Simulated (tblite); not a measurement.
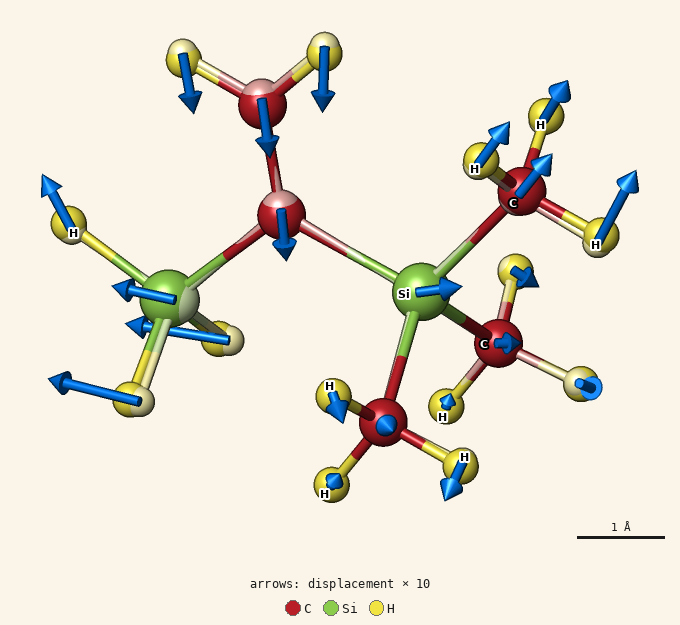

A relaxation of C5H14Si2. The starting structure is drawn faded, the final one solid; blue arrows show the displacements, 10 times their true length. The two geometries are superimposed by the best rigid fit.

A ball-and-stick model, seen at a tilt.

Theory: tblite 0.8.0, GFN2-xTB geometry optimisation, gas phase. 

**Atoms of which element are displaced furthest, and by how much?**

Hydrogen: up to 0.13 Å, against 0.08 Å for silicon.

**What happened in the run?**

The energy falls by 0.100 eV in 46 geometry steps. The largest moves after the best rigid fit, 0.13 Å, are those of H atoms. By element the largest moves are H 0.13 Å, Si 0.08 Å, C 0.07 Å. Near-neighbour distances that change, for instance: C–Si 1.876 → 1.908 Å, C–H 1.102 → 1.086 Å, H–Si 1.482 → 1.466 Å, C–C 1.338 → 1.330 Å. Bond angles that change, for instance: Si–C–Si 112.8° → 118.9°, C–C–Si 124.3° → 121.2°, C–C–Si 122.9° → 119.9°.

Timing: the GFN2-xTB geometry optimisation behind this (21 atoms in its input) took 0.65 s of wall time on one thread of Arm Neoverse N1, with a peak memory of 0.18 GiB. The host was shared, so the time is rough.
